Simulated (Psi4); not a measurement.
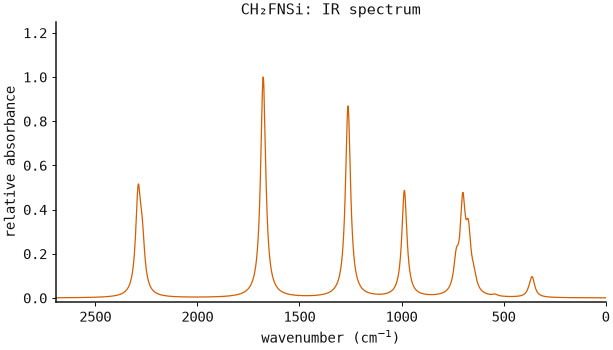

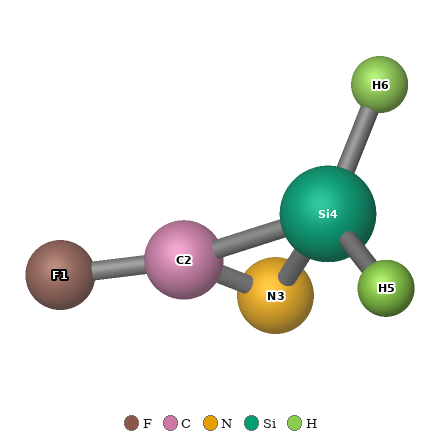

Infrared spectrum of CH₂FNSi, SMILES FC1=N[SiH2]1. Unscaled harmonic wavenumbers and double-harmonic intensities, B3LYP/def2-TZVP (dispersion D3(BJ)), Psi4, at a geometry relaxed at this level, isolated molecule. Lorentzian lines of 30 cm⁻¹ full width. Close modes add up in the curve.

Which is the highest mode?

2290.0 cm⁻¹ (87.6 km/mol).

Which lines are the most intense?

1677.6 cm⁻¹ (200.2 km/mol), 1262.0 cm⁻¹ (173.6 km/mol) and 985.9 cm⁻¹ (96.6 km/mol).

List the modes.

| cm⁻¹ | km/mol |
| --- | --- |
| 359.8 | 17.1 |
| 372.6 | 3.0 |
| 542.2 | 1.6 |
| 645.3 | 11.6 |
| 672.4 | 48.2 |
| 699.9 | 78.4 |
| 731.6 | 27.1 |
| 985.9 | 96.6 |
| 1262.0 | 173.6 |
| 1677.6 | 200.2 |
| 2270.2 | 41.1 |
| 2290.0 | 87.6 |

Run time: the Psi4 run behind this (6 atoms in its input) took 3.2 min on one thread of Intel Xeon 6975P-C (Granite Rapids). Command: `psi4 -n 1 ch2fnsi.in ch2fnsi.out`. The host was shared with other jobs, which can slow a run.
